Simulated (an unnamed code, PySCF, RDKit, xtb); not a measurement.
**Solving C3H2Li+, step by step**

Given the formula C3H2Li+ (charge +1) and nothing else, which arrangement of the atoms is the most stable in the gas at 298.15 K, and what are its properties?

Plan: many cheap relaxations first (GFN2-xTB), then density-functional screening, relaxation at PBE0-D3(BJ)/pcseg-1, vibrations and a final energy. The numbers are computed, not measured.

10 further runs of the same task are left out: 10 set aside as unsound or not needed.

## (1) Candidates

All bonding patterns within simple valence rules are listed by program: one Lewis structure each, at most two rings and one unusual centre or charged pair. O–O, O–halogen and N–halogen bonds and N–N–N chains are not drawn. That gives 6 candidates.

```
label              SMILES     spin
 c276     [Li][CH2]C#[C+]  singlet
 c337  [Li][C@@H]1[C+]=C1  singlet
 c508     [Li][C]1=[C+]C1  singlet
 c815    [Li][CH]=C=[CH+]  singlet
 c990     [Li][c]1c[cH+]1  singlet
 c995     [Li][C]#C[CH2+]  singlet
```

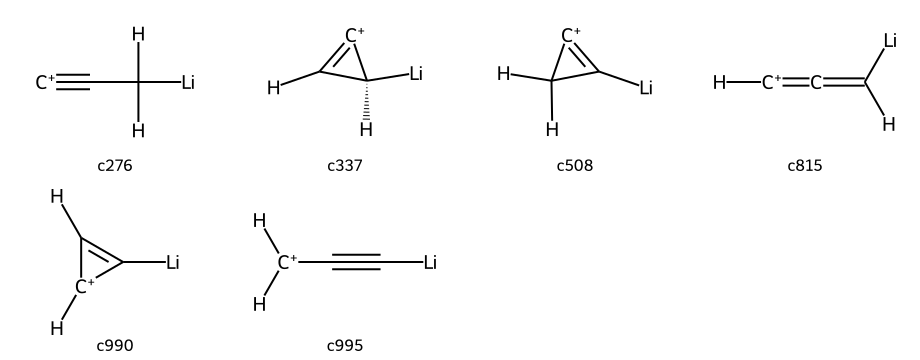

Structural formulas of the candidates.

Candidates are built by distance geometry, with a force field where one applies, in up to four conformers (letters a to d). 10 starts with atoms placed at random are added, to find patterns that the rules miss.

## (2) Search with GFN2-xTB

All 16 starts are relaxed the same way. One of them, c720 (atoms placed at random), in full:

Input file start.xyz:

```xyz
6
c720
C      0.793840    -1.823230     0.776630
C     -1.257010    -0.946230    -1.106250
C     -0.652620    -1.331520     0.528180
Li     0.194830     0.252590    -0.378180
H      1.304250     0.281920     1.161930
H     -1.255310     0.281600     1.051550
```

Command:

```sh
$ xtb start.xyz --gfn 2 --opt --chrg 1
```

The log of the run, shortened:

```text
* xtb version 6.7.1
[...]
          :  # basis functions                  18          :
[...]
          :  # electrons                        14          :
[...]
          :  Hamiltonian                  GFN2-xTB          :
[...]
          :  net charge                          1          :
          :  unpaired electrons                  0          :
[...]
   *** convergence criteria satisfied after 23 iterations ***
[...]
   *** GEOMETRY OPTIMIZATION CONVERGED AFTER 31 ITERATIONS ***
[...]
   *** convergence criteria satisfied after 3 iterations ***
[...]
         ::                     SUMMARY                     ::
         :::::::::::::::::::::::::::::::::::::::::::::::::::::
         :: total energy              -7.128202185705 Eh    ::
         :: gradient norm              0.000501930104 Eh/a0 ::
         :: HOMO-LUMO gap              0.827529707286 eV    ::
         ::.................................................::
         :: SCC energy                -7.308748818363 Eh    ::
         :: -> isotropic ES            0.116809320253 Eh    ::
         :: -> anisotropic ES         -0.016137428811 Eh    ::
         :: -> anisotropic XC          0.016104333792 Eh    ::
         :: -> dispersion             -0.001865238296 Eh    ::
         :: repulsion energy           0.180546632659 Eh    ::
         :: add. restraining           0.000000000000 Eh    ::
         :: total charge               1.000000000000 e     ::
         :::::::::::::::::::::::::::::::::::::::::::::::::::::
[...]
         7        2.0000           -0.5761857             -15.6788 (HOMO)
         8        0.0000           -0.5457745             -14.8513 (LUMO)
[...]
     #   Z          covCN         q      C6AA      α(0)
     1   6          1.910     0.018    30.642     8.940
     2   6          2.658    -0.111    30.783     9.078
     3   6          1.980     0.069    29.308     8.743
     4   3          0.770     0.679    38.493    19.864
     5   1          0.927     0.182     1.195     1.710
     6   1          0.924     0.163     1.308     1.788
[...]
     #   Z sym  total        # sym  WBO       # sym  WBO       # sym  WBO
 ---------------------------------------------------------------------------
     1   6      3.730 --     3      2.351     5      0.944     2      0.347
     2   6      3.312 --     3      1.580     6      0.899     4      0.473
                             1      0.347
     3   6      3.981 --     1      2.351     2      1.580
     4   3      0.567 --     2      0.473
     5   1      0.967 --     1      0.944
     6   1      0.973 --     2      0.899
 ---------------------------------------------------------------------------
[...]
molecular dipole:
                 x           y           z       tot (Debye)
 q only:       -0.755      -0.088      -1.774
   full:       -0.708       0.009      -2.041       5.491
molecular quadrupole (traceless):
[...]
          | TOTAL ENERGY               -7.128202185705 Eh   |
          | GRADIENT NORM               0.000501930104 Eh/α |
          | HOMO-LUMO GAP               0.827529707286 eV   |
           -------------------------------------------------
[...]
```

## (3) Distinct minima at GFN2-xTB

16 of the 16 relaxations converged; 12 ended on a minimum already found. 4 distinct structures remain:

```
label             start           SMILES after     spin  energy (kcal/mol)           note
c337a  drawn and random        [Li][c]1c[cH+]1  singlet                0.0  bonds changed
 c577  random and drawn        [Li][C]#C[CH2+]  singlet               12.6               
 c406  random and drawn       [Li][CH]=C=[CH+]  singlet               22.5               
 c537            random  [Li]1[CH]2[C][CH]12 ‡  singlet               39.0
```

‡ marks the bonded skeleton alone, with all bonds drawn single: no Lewis structure was assigned that passes a check against the bond lengths.

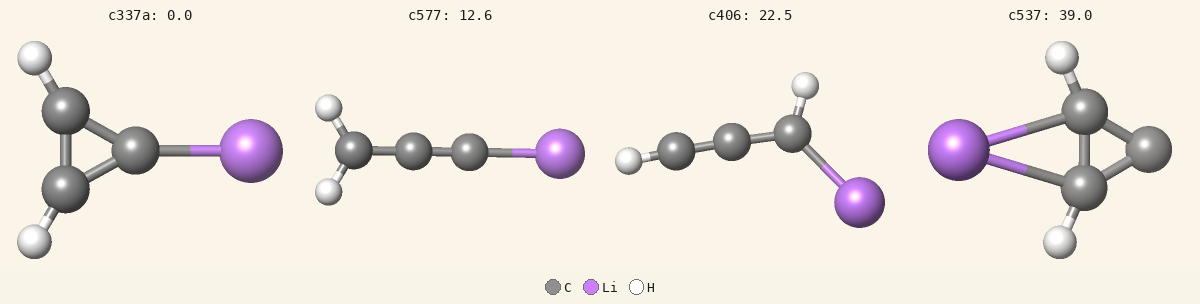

The 4 lowest minima that did not fall apart, with their GFN2-xTB energies in kcal/mol.

## (4) Second filter: single points

A choice of the minima (the low ones first, few conformers of a pattern, up to a cap) and the lowest that fell apart get a single point at r2SCAN-D4/def2-SVP on the tight-binding geometry, and one at HF/STO-3G for comparison. The lowest singlets are also tried as triplets at the same geometry (label ending in t). The first, c337a:

Input file input.yaml:

```yaml
crystal:
  periodic: [false, false, false]
  atoms:
    - symbol: C
      position_ang: [-0.071831, 0.299787, 0.587710]
    - symbol: C
      position_ang: [1.277278, 0.491580, 0.251816]
    - symbol: C
      position_ang: [0.768919, 0.797160, 1.523796]
    - symbol: Li
      position_ang: [2.808409, 0.395072, -1.076371]
    - symbol: H
      position_ang: [-1.054724, -0.011537, 0.312424]
    - symbol: H
      position_ang: [0.924227, 1.158933, 2.515668]
basis:
  gaussian: {orbitals: def2-SVP}
scf: {lower_state_search: off}
total_charge: 1
hamiltonian: {xc: {name: r2SCAN}, dispersion: d4}
```

Command:

```sh
$ dft run input.yaml --threads 1 --pin off --max-ram 2610MiB --events-out events.jsonl --progress --plain --runs-dir runs
```

The log of the run, shortened:

```text
Warning: RAYON_NUM_THREADS=1 ignored (pool sized by the plan → 1); use --threads N
Functional definition: r2SCAN
  name "r2SCAN"
[...]
726 factors; their error is unknown
[...]
mean field -3334.73841092 eV, -122.5493762346 hartree, gradient 3.5e-6 eV, S^2 0.000000; 0 other end points of the search recorded, 0 dependent functions left out
reference -3334.73842333 eV, -122.5493766904 hartree; 11, 11 occupied and 50, 50 virtual orbitals, 726 factors
Total energy: -3334.75532556 eV, -122.5499978361 hartree
Checks for a lower state left out: stability, starts, cluster_reference, orbital_swaps, neighbouring_geometries, increment
```

Run time: 1.4 s. Hardware: 1 thread of Arm Neoverse V2, shared host.

Relative energies in kcal/mol, each column from its lowest structure that stays in one piece:

```
 label                 SMILES     spin  GFN2-xTB  HF/STO-3G  r2SCAN-D4/def2-SVP
 c337a        [Li][c]1c[cH+]1  singlet       0.0        0.0                 0.0
  c577        [Li][C]#C[CH2+]  singlet      12.6       27.0                20.6
  c406       [Li][CH]=C=[CH+]  singlet      22.5       43.5                34.7
 c406t       [Li][CH]=C=[CH+]  triplet         –          –                42.7
  c537  [Li]1[CH]2[C][CH]12 ‡  singlet      39.0       72.6                49.4
 c577t        [Li][C]#C[CH2+]  triplet         –          –                50.8
c337at        [Li][c]1c[cH+]1  triplet         –          –                90.2
```

‡ marks the bonded skeleton alone, with all bonds drawn single: no Lewis structure was assigned that passes a check against the bond lengths.

## (5) Relaxing the best candidates

3 candidates are relaxed at PBE0-D3(BJ)/pcseg-1 (chosen among the lowest in one piece). The first, c337a:

Changes to input.yaml since step 4:

```diff
@@ -16,5 +16,11 @@
 basis:
-  gaussian: {orbitals: def2-SVP}
-scf: {lower_state_search: off}
+  gaussian:
+    orbitals: pcseg-1.json
+scf:
+  lower_state_search: "off"
+hamiltonian:
+  xc: {name: PBE0}
+  dispersion: d3bj
 total_charge: 1
-hamiltonian: {xc: {name: r2SCAN}, dispersion: d4}
+relax:
+  f_tol: 0.003
```

The basis set pcseg-1 is read from a file made from the Basis Set Exchange's data (not shown).

Command:

```sh
$ dft run input.yaml --threads 1 --pin off --max-ram 2610MiB --events-out events.jsonl --progress --plain --runs-dir runs
```

The log of the run, shortened:

```text
Warning: RAYON_NUM_THREADS=1 ignored (pool sized by the plan → 1); use --threads N
[...]
Functional definition: PBE0
  name "PBE0"
[...]
734 factors; integrals over basis functions are off by at most 2.6e-4 eV
[...]
mean field -3334.12335986 eV, -122.5267735249 hartree, gradient 3.3e-6 eV, S^2 0.000000; 0 other end points of the search recorded, 0 dependent functions left out
[...]
reference -3334.12339171 eV, -122.5267746954 hartree; 11, 11 occupied and 50, 50 virtual orbitals, 734 factors
relax step   1: F+E_penalty+E_count = -3334.20889974 eV  Δ(F+E_penalty+E_count) = +0.000e0 eV  max|allowed force component| = 1.792e0 eV/Å  Δτ_max = 0.0000 Å  (13 SCF iters, accepted)
[...]
relax step   5: F+E_penalty+E_count = -3334.24209708 eV  Δ(F+E_penalty+E_count) = -2.426e-4 eV  max|allowed force component| = 3.333e-3 eV/Å  Δτ_max = 0.0051 Å  (12 SCF iters, accepted)
[...]
relax step   6: F+E_penalty+E_count = -3334.24209720 eV  Δ(F+E_penalty+E_count) = -1.240e-7 eV  max|allowed force component| = 6.654e-5 eV/Å  Δτ_max = 0.0000 Å  (7 SCF iters, accepted)
Total energy: -3334.24212920 eV, -122.5311382178 hartree
Atom 0 at    -0.069708     0.303480     0.597697 Å, force     0.000048     0.000036     0.000067 eV/Å
Atom 1 at     1.268142     0.491292     0.259034 Å, force     0.000008    -0.000017    -0.000036 eV/Å
Atom 2 at     0.759379     0.793560     1.519828 Å, force    -0.000062    -0.000019    -0.000029 eV/Å
Atom 3 at     2.822090     0.394963    -1.086949 Å, force    -0.000010     0.000005     0.000014 eV/Å
Atom 4 at    -1.064547    -0.017692     0.299676 Å, force     0.000007    -0.000002    -0.000010 eV/Å
Atom 5 at     0.936921     1.165391     2.525756 Å, force     0.000009    -0.000002    -0.000006 eV/Å
Dipole moment:     0.974555    -0.060413    -0.844131 e Å
Checks for a lower state left out: stability, starts, cluster_reference, orbital_swaps, neighbouring_geometries, increment
```

Run time: 6.6 s. Hardware: 1 thread of Arm Neoverse V2, shared host.

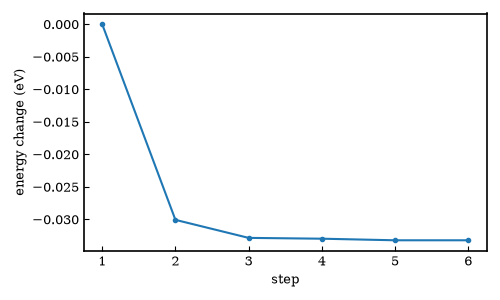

Energy along the run, all evaluated steps.

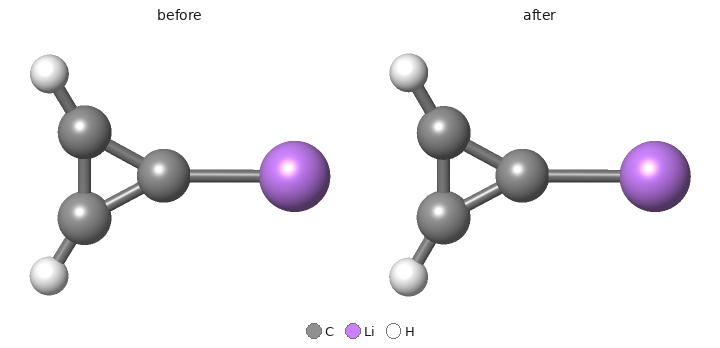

Before and after, at one scale.

After the run. Bond lengths: C1–C2 1.393 Å, C1–C3 1.333 Å, C2–C3 1.393 Å, C2–Li4 2.058 Å, C1–H5 1.087 Å, C3–H6 1.087 Å. Angles: C1–C2–C3 57.2°, C1–C2–Li4 151.4°, C3–C2–Li4 151.4°, C2–C1–C3 61.4°, C1–C3–C2 61.4°, C2–C1–H5 148.5°, C3–C1–H5 150.1°, C1–C3–H6 150.1°, C2–C3–H6 148.5°.

## (6) Ranking at PBE0-D3(BJ)/pcseg-1

```
label     spin  r2SCAN-D4/def2-SVP (kcal/mol)  PBE0-D3(BJ)/pcseg-1, relaxed (kcal/mol)   time
c337a  singlet                            0.0                                      0.0  6.6 s
 c577  singlet                           20.6                                     22.5  6.3 s
 c406  singlet                           34.7                                     36.9    9 s
```

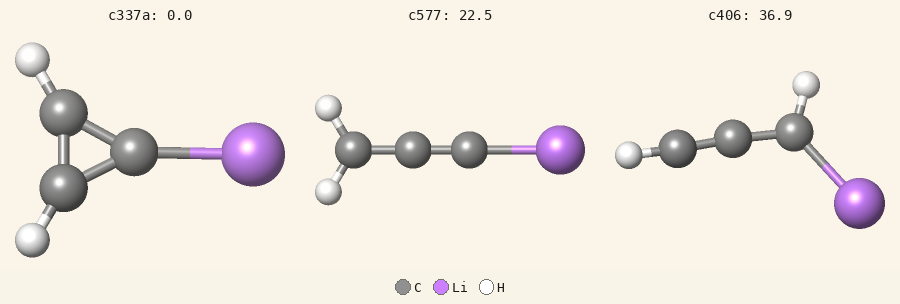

The relaxed structures, with energies at PBE0-D3(BJ)/pcseg-1 in kcal/mol.

## (7) Vibrations and thermal terms

The lowest few in one piece go on as finalists. Harmonic vibrations at PBE0-D3(BJ)/pcseg-1 test each finalist and give the zero-point energy and the thermal terms. The first, c337a:

Input file input.yaml:

```yaml
crystal:
  periodic: [false, false, false]
  atoms:
    - {symbol: C, position_ang: [-0.069708, 0.303480, 0.597697]}
    - {symbol: C, position_ang: [1.268142, 0.491292, 0.259034]}
    - {symbol: C, position_ang: [0.759379, 0.793560, 1.519828]}
    - {symbol: Li, position_ang: [2.822090, 0.394963, -1.086949]}
    - {symbol: H, position_ang: [-1.064547, -0.017692, 0.299676]}
    - {symbol: H, position_ang: [0.936921, 1.165391, 2.525756]}
basis:
  gaussian: {orbitals: pcseg-1.json}
total_charge: 1
hamiltonian: {xc: pbe0, dispersion: d3bj}
scf: {lower_state_search: off}
phonons: {}
```

The basis set pcseg-1 is read from a file made from the Basis Set Exchange's data (not shown).

Command:

```sh
$ dft run input.yaml --threads 1 --pin off --max-ram 2610MiB --events-out events.jsonl --progress --plain --runs-dir runs
```

The log of the run, shortened:

```text
Warning: RAYON_NUM_THREADS=1 ignored (pool sized by the plan → 1); use --threads N
[... 2 set-up lines as earlier in the session ...]
[...]
734 factors; integrals over basis functions are off by at most 3.7e-4 eV
[...]
mean field -3334.15676763 eV, -122.5280012378 hartree, gradient 2.1e-6 eV, S^2 0.000000; 0 other end points of the search recorded, 0 dependent functions left out
[...]
reference -3334.15679964 eV, -122.5280024140 hartree; 11, 11 occupied and 50, 50 virtual orbitals, 734 factors
[...]
734 factors; integrals over basis functions are off by at most 3.7e-4 eV
mean field -3334.15661800 eV, -122.5279957390 hartree, gradient 2.0e-6 eV, S^2 0.000000; 0 other end points of the search recorded, 0 dependent functions left out
[...]
reference -3334.15665000 eV, -122.5279969148 hartree; 11, 11 occupied and 50, 50 virtual orbitals, 734 factors
[...]
734 factors; integrals over basis functions are off by at most 3.7e-4 eV
[...]
reference -3334.15679007 eV, -122.5280020626 hartree; 11, 11 occupied and 50, 50 virtual orbitals, 734 factors
Total energy: -3334.24212921 eV, -122.5311382178 hartree
Atom 0 at    -0.069708     0.303480     0.597697 Å, force     0.000057     0.000039     0.000079 eV/Å
Atom 1 at     1.268142     0.491292     0.259034 Å, force    -0.000001    -0.000007    -0.000020 eV/Å
Atom 2 at     0.759379     0.793560     1.519828 Å, force    -0.000071    -0.000045    -0.000088 eV/Å
Atom 3 at     2.822090     0.394963    -1.086949 Å, force    -0.000011     0.000003     0.000016 eV/Å
Atom 4 at    -1.064547    -0.017692     0.299676 Å, force     0.000013     0.000001    -0.000007 eV/Å
Atom 5 at     0.936921     1.165391     2.525756 Å, force     0.000013     0.000010     0.000020 eV/Å
Dipole moment:     0.974555    -0.060412    -0.844132 e Å
Vibrations: 198.96 269.58 469.40 836.32 941.10 972.27 1014.57 1197.30 1410.22 1700.45 3274.01 3310.15 cm⁻¹, zero-point energy 0.966726 eV
Checks for a lower state left out: stability, starts, cluster_reference, orbital_swaps, neighbouring_geometries, increment
```

Run time: 24 s. Hardware: 1 thread of Arm Neoverse V2, shared host.

## (8) Thermal terms of the finalists

At 298.15 K and 1 atm, ideal gas, rigid rotor and harmonic oscillator:

```
label            SMILES     spin  point group  lowest mode (cm⁻¹)  zero-point (kcal/mol)  G − E (kcal/mol)
c337a   [Li][c]1c[cH+]1  singlet          C2v                 199                   22.3               6.6
 c577   [Li][C]#C[CH2+]  singlet          C2v                 141                   21.1               5.2
 c406  [Li][CH]=C=[CH+]  singlet           Cs                 142                   20.4               3.9
```

## (9) Energies at the top level

Single points at CCSD(T)/def2-TZVPP on the refined geometries decide the order.

c337a, CCSD(T)/def2-TZVPP:

Changes to input.yaml since step 7:

```diff
@@ -10,6 +10,7 @@
 basis:
-  gaussian: {orbitals: pcseg-1.json}
+  gaussian:
+    orbitals: def2-TZVPP
 total_charge: 1
-hamiltonian: {xc: pbe0, dispersion: d3bj}
-scf: {lower_state_search: off}
-phonons: {}
+correlation:
+  method: ccsd_t
+  frozen_orbitals: {H: 0, Li: 0, C: 1}
```

Command:

```sh
$ dft run input.yaml --threads 1 --pin off --max-ram 2610MiB --events-out events.jsonl --progress --plain --runs-dir runs
```

The log of the run, shortened:

```text
Warning: RAYON_NUM_THREADS=1 ignored (pool sized by the plan → 1); use --threads N
Functional definition: HF
  name "HF"
[...]
878 factors; integrals over basis functions are off by at most 1.2e-3 eV
[...]
mean field -3319.34941053 eV, -121.9838409011 hartree, gradient 4.9e-6 eV, S^2 0.000000; 0 other end points of the search recorded, 0 dependent functions left out
3 core orbitals not correlated: weight in the atoms' cores, before any rotation towards them, 1.000 or more for the frozen orbitals, at most 0.000 for the correlated occupied ones
reference -3319.34941053 eV, -121.9838409011 hartree; 8, 8 occupied and 129, 129 virtual orbitals, 878 factors
second order -12.44921590 eV of doubles, -0.00000000 eV of singles
cycle   1  -12.69129176 eV  change   -2.4e-1 eV  update   7.1e-2
[...]
cycle   9  -13.06375949 eV  change   -2.1e-6 eV  update   7.4e-6
perturbative correction -0.61529338 eV, -0.0226116145 hartree
Total energy: -3333.02846339 eV, -122.4865368219 hartree
```

It took 7.2 s on 1 thread of Arm Neoverse V2, shared host; peak memory 0.63 GiB.

## (10) c577 at CCSD(T)/def2-TZVPP

Input file input.yaml:

```yaml
crystal:
  periodic: [false, false, false]
  atoms:
    - {symbol: C, position_ang: [-0.324038, -0.525443, -0.257608]}
    - {symbol: C, position_ang: [-0.993710, -1.309586, -1.101597]}
    - {symbol: C, position_ang: [0.309455, 0.216428, 0.540893]}
    - {symbol: Li, position_ang: [1.334317, 1.416331, 1.832123]}
    - {symbol: H, position_ang: [-1.924659, -1.798228, -0.799058]}
    - {symbol: H, position_ang: [-0.629315, -1.484362, -2.118265]}
basis:
  gaussian:
    orbitals: def2-TZVPP
total_charge: 1
correlation:
  method: ccsd_t
  frozen_orbitals: {H: 0, Li: 0, C: 1}
```

Command:

```sh
$ dft run input.yaml --threads 1 --pin off --max-ram 2610MiB --events-out events.jsonl --progress --plain --runs-dir runs
```

The log of the run, shortened:

```text
Warning: RAYON_NUM_THREADS=1 ignored (pool sized by the plan → 1); use --threads N
[... 2 set-up lines as earlier in the session ...]
[...]
882 factors; integrals over basis functions are off by at most 7.3e-4 eV
[...]
mean field -3318.35020914 eV, -121.9471209274 hartree, gradient 7.7e-6 eV, S^2 0.000000; 0 other end points of the search recorded, 0 dependent functions left out; unrestricted orbitals would lower it
3 core orbitals not correlated: weight in the atoms' cores, before any rotation towards them, 1.000 or more for the frozen orbitals, at most 0.000 for the correlated occupied ones
reference -3318.35020914 eV, -121.9471209274 hartree; 8, 8 occupied and 129, 129 virtual orbitals, 882 factors
second order -12.47971856 eV of doubles, -0.00000000 eV of singles
cycle   1  -12.70839265 eV  change   -2.3e-1 eV  update   1.0e-1
[...]
cycle  11  -13.23375024 eV  change   -1.4e-5 eV  update   7.9e-6
perturbative correction -0.70626255 eV, -0.0259546699 hartree
Total energy: -3332.29022193 eV, -122.4594069485 hartree
```

It took 15 s on 1 thread of Arm Neoverse V2, shared host; peak memory 0.82 GiB.

For c577, c406 the log finds that unrestricted Hartree-Fock orbitals lie lower, a sign to watch the closed-shell reference there.

## (11) Free energies and the winner

Energies in kcal/mol from c337a; G adds the thermal terms to the CCSD(T)/def2-TZVPP energy. The columns left of the relaxed level are at the tight-binding geometries.

```
label            SMILES     spin  GFN2-xTB  HF/STO-3G  r2SCAN-D4/def2-SVP  PBE0-D3(BJ)/pcseg-1  HF/def2-TZVPP  MP2/def2-TZVPP  CCSD(T)/def2-TZVPP     G  share at equilibrium     T1
c337a   [Li][c]1c[cH+]1  singlet       0.0        0.0                 0.0                  0.0            0.0             0.0                 0.0   0.0               100.0 %  0.009
 c577   [Li][C]#C[CH2+]  singlet      12.6       27.0                20.6                 22.5           23.0            22.3                17.0  15.6               < 0.1 %  0.019
 c406  [Li][CH]=C=[CH+]  singlet      22.5       43.5                34.7                 36.9           38.2            37.6                33.2  30.6               < 0.1 %  0.021
```

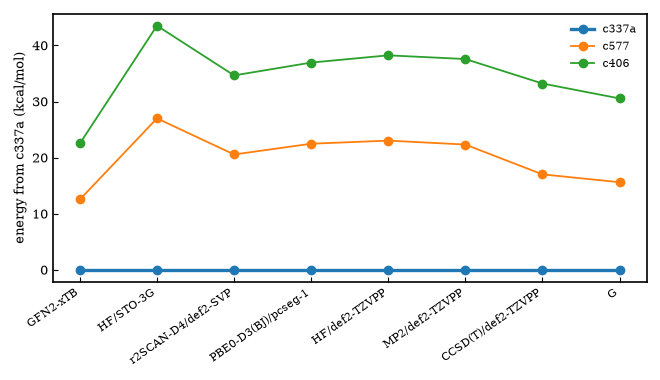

The finalists at each level, measured from c337a.

Lowest found: c337a, `[Li][c]1c[cH+]1`, a singlet of point group C2v. Bond lengths: C1–C2 1.393 Å, C1–C3 1.333 Å, C2–C3 1.393 Å, C2–Li4 2.058 Å, C1–H5 1.087 Å, C3–H6 1.087 Å. Angles: C1–C2–C3 57.2°, C1–C2–Li4 151.4°, C3–C2–Li4 151.4°, C2–C1–C3 61.4°, C1–C3–C2 61.4°, C2–C1–H5 148.5°, C3–C1–H5 150.1°, C1–C3–H6 150.1°, C2–C3–H6 148.5°.

```xyz
6

C    -0.0697    0.3035    0.5977
C     1.2681    0.4913    0.2590
C     0.7594    0.7936    1.5198
Li    2.8221    0.3950   -1.0869
H    -1.0645   -0.0177    0.2997
H     0.9369    1.1654    2.5258
```

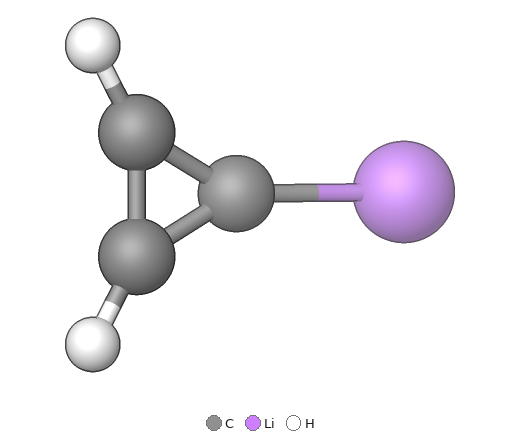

The lowest structure found, seen from a chosen angle (carbon grey, lithium purple, hydrogen white).

(Continued in part 2 of 2.)
